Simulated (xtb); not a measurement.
**doublet C3H8Si+ at 3 levels**

Aim: a comparison of 3 runs (GFN2-xTB, GFN0-xTB, GFN1-xTB) of doublet C3H8Si+. 

Program for the calculation: xtb 6.7.1.

5 further runs of the same task are left out: 5 set aside as unsound or not needed.

**1. Starting point**

C3H8Si+ has 12 atoms, charge +1, and is taken as a doublet. As SMILES of the parent species, `C[SiH]1CC1`. The coordinates come from a PBE0-D4/def2-TZVP relaxation. That shape belongs to the parent species and isn't relaxed for this state.

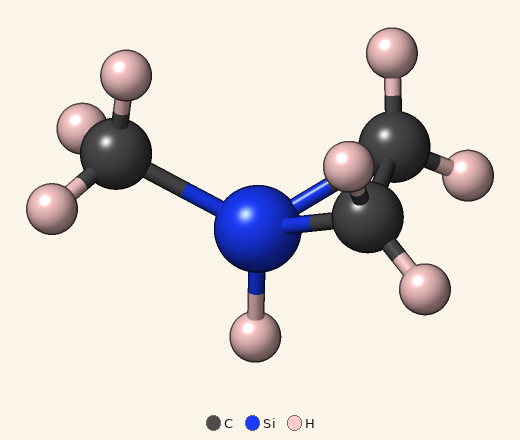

The structure, seen from a chosen angle (carbon dark grey, silicon blue, hydrogen pink).

**2. Energy and forces at GFN2-xTB (run 1)**

Input file .CHRG:

```
1
```

Input file .UHF:

```
1
```

Input file input.xyz:

```xyz
12

C     -1.16200000     1.27090000    -0.70050000
Si    -0.55250000    -0.09730000     0.40590000
C      1.24120000    -0.26110000     0.80100000
C      0.69440000    -1.31380000    -0.19890000
H     -2.04580000     0.95980000    -1.26200000
H     -1.42250000     2.15980000    -0.12150000
H     -0.38270000     1.54510000    -1.41490000
H     -1.52540000    -0.55870000     1.42310000
H      1.94610000     0.45750000     0.39370000
H      1.55200000    -0.63950000     1.76950000
H      1.06590000    -1.23850000    -1.21650000
H      0.66840000    -2.33930000     0.15520000
```

Run with:

```console
$ xtb input.xyz --grad --gfn 2 | tee xtb.out
```

The log of the run:

```text
* xtb version 6.7.1
[...]
          :  # basis functions                  30          :
[...]
          :  # electrons                        23          :
[...]
          :  Hamiltonian                  GFN2-xTB          :
[...]
          :  net charge                          1          :
          :  unpaired electrons                  1          :
[...]
   *** convergence criteria satisfied after 14 iterations ***
[...]
         ::                     SUMMARY                     ::
         :::::::::::::::::::::::::::::::::::::::::::::::::::::
         :: total energy             -11.696913129217 Eh    ::
         :: gradient norm              0.130312375220 Eh/a0 ::
         :: HOMO-LUMO gap              4.809884944405 eV    ::
         ::.................................................::
         :: SCC energy               -11.886837667464 Eh    ::
         :: -> isotropic ES            0.108743837163 Eh    ::
         :: -> anisotropic ES         -0.011174012112 Eh    ::
         :: -> anisotropic XC          0.007632662610 Eh    ::
         :: -> dispersion             -0.004731264643 Eh    ::
         :: repulsion energy           0.189924538247 Eh    ::
         :: add. restraining           0.000000000000 Eh    ::
         :: total charge               1.000000000000 e     ::
         :::::::::::::::::::::::::::::::::::::::::::::::::::::
[...]
        12        1.0000           -0.5757735             -15.6676 (HOMO)
        13                         -0.3990135             -10.8577 (LUMO)
[...]
          | TOTAL ENERGY              -11.696913129217 Eh   |
          | GRADIENT NORM               0.130312375220 Eh/α |
          | HOMO-LUMO GAP               4.809884944405 eV   |
           -------------------------------------------------
[...]
```

Standard error:

```text
normal termination of xtb
```

Wall time 0.034 s (1 thread of Intel Xeon Platinum 8488C (Sapphire Rapids), shared host).

**3. Energy and gradient at GFN0-xTB (run 2)**

Input file input.inp:

```
$chrg 1
$spin 1
$end
```

Input file geom.xyz:

```xyz
12

C     -1.16200000     1.27090000    -0.70050000
Si    -0.55250000    -0.09730000     0.40590000
C      1.24120000    -0.26110000     0.80100000
C      0.69440000    -1.31380000    -0.19890000
H     -2.04580000     0.95980000    -1.26200000
H     -1.42250000     2.15980000    -0.12150000
H     -0.38270000     1.54510000    -1.41490000
H     -1.52540000    -0.55870000     1.42310000
H      1.94610000     0.45750000     0.39370000
H      1.55200000    -0.63950000     1.76950000
H      1.06590000    -1.23850000    -1.21650000
H      0.66840000    -2.33930000     0.15520000
```

Run with:

```console
$ xtb geom.xyz --json --grad -I input.inp --gfn0 -P 1 | tee xtb.out
```

The log of the run:

```text
* xtb version 6.7.1
[...]
          :  # basis functions                  38          :
[...]
          :  # electrons                        23          :
[...]
 Zeroth order Hamiltonian       ...        0 min,  0.000 sec ( 11.169%)
[...]
         ::                     SUMMARY                     ::
         :::::::::::::::::::::::::::::::::::::::::::::::::::::
         :: total energy             -10.813997843103 Eh    ::
         :: gradient norm              0.089930147890 Eh/a0 ::
         :: HOMO-LUMO gap              4.240852686913 eV    ::
         ::.................................................::
         :: H0 energy                -12.301241461507 Eh    ::
         :: repulsion energy           0.205190764678 Eh    ::
         :: electrostat energy         1.284286177887 Eh    ::
         :: -> Gsolv                   0.000000000000 Eh    ::
         ::    -> Gsasa                0.000000000000 Eh    ::
         ::    -> Gshift               0.000000000000 Eh    ::
         :: dispersion energy         -0.002233324161 Eh    ::
         :: short-range corr.          0.000000000000 Eh    ::
         :: add. restraining           0.000000000000 Eh    ::
         :: total charge               1.000000000000 e     ::
         :::::::::::::::::::::::::::::::::::::::::::::::::::::
[...]
        12        1.0000           -0.3916337             -10.6569 (HOMO)
        13                         -0.2357852              -6.4160 (LUMO)
[...]
          | TOTAL ENERGY              -10.813997843103 Eh   |
          | GRADIENT NORM               0.089930147890 Eh/α |
          | HOMO-LUMO GAP               4.240852686913 eV   |
           -------------------------------------------------
[...]
```

Standard error:

```text
normal termination of xtb
```

It took 0.035 s on 1 thread of Intel Xeon Platinum 8488C (Sapphire Rapids), shared host.

**4. Energy and gradient at GFN1-xTB (run 3)**

Input file coord:

```
$coord
     -2.195861756815      2.401652931787     -1.323753150300  c
     -1.044073683856     -0.183870351926      0.767039833986  si
      2.345528065886     -0.493407491140      1.513670625825  c
      1.312225820940     -2.482722182533     -0.375866526188  c
     -3.866001705759      1.813759134416     -2.384834369278  h
     -2.688135412280      4.081430483967     -0.229601724142  h
     -0.723198187894      2.919815835159     -2.673773493733  h
     -2.882588230504     -1.055789985828      2.689269247955  h
      3.677596011134      0.864549702016      0.743985175265  h
      2.932854945419     -1.208479856698      3.343870377525  h
      2.014259076239     -2.340425805349     -2.298851830607  h
      1.263092941700     -4.420636323337      0.293285494542  h
$end
```

Run with:

```console
$ xtb coord --chrg 1 -u 1 --gfn 1 --json --grad > xtb.out
```

The log of the run:

```text
* xtb version 6.7.1
[...]
          :  # basis functions                  38          :
[...]
          :  # electrons                        23          :
[...]
          :  Hamiltonian                  GFN1-xTB          :
[...]
          :  net charge                          1          :
          :  unpaired electrons                  1          :
[...]
   *** convergence criteria satisfied after 10 iterations ***
[...]
         ::                     SUMMARY                     ::
         :::::::::::::::::::::::::::::::::::::::::::::::::::::
         :: total energy             -11.955388399651 Eh    ::
         :: gradient norm              0.089296893971 Eh/a0 ::
         :: HOMO-LUMO gap              5.472803456094 eV    ::
         ::.................................................::
         :: SCC energy               -12.135279276503 Eh    ::
         :: -> electrostatic           0.094378589331 Eh    ::
         :: repulsion energy           0.183533321401 Eh    ::
         :: dispersion energy         -0.003642444549 Eh    ::
         :: halogen bond corr.         0.000000000000 Eh    ::
         :: add. restraining           0.000000000000 Eh    ::
         :: total charge               1.000000000000 e     ::
         :::::::::::::::::::::::::::::::::::::::::::::::::::::
[...]
        12        1.0000           -0.6000280             -16.3276 (HOMO)
        13                         -0.3989061             -10.8548 (LUMO)
[...]
          | TOTAL ENERGY              -11.955388399651 Eh   |
          | GRADIENT NORM               0.089296893971 Eh/α |
          | HOMO-LUMO GAP               5.472803456094 eV   |
           -------------------------------------------------
[...]
```

Standard error:

```text
normal termination of xtb
```

Wall time 0.038 s (1 thread of Intel Xeon Platinum 8488C (Sapphire Rapids), shared host).

**5. The series**

```csv
run,level,energy (Eh),HOMO energy (eV),LUMO energy (eV),dispersion energy (kJ/mol),wall time
1,GFN2-xTB,-11.696913,-15.67,-10.86,-12.42,0.034 s
2,GFN0-xTB,-10.813998,-10.66,-6.42,-5.86,0.035 s
3,GFN1-xTB,-11.955388,-16.33,-10.85,-9.56,0.038 s
```

**6. Summary of results**

| quantity | value |
| --- | --- |
| run 3: total energy | -11.95539 Eh |
| run 3: HOMO energy (partly filled) | -16.33 eV |
| run 3: LUMO energy | -10.85 eV |
| run 3: dispersion energy | -9.56 kJ/mol |
| run 3: largest force on an atom | 3.559 eV/Å |

**Reading.** Force-field and semi-empirical energies have zeros of their own, so their totals don't compare. All runs together took 0.11 s, the longest 0.038 s.
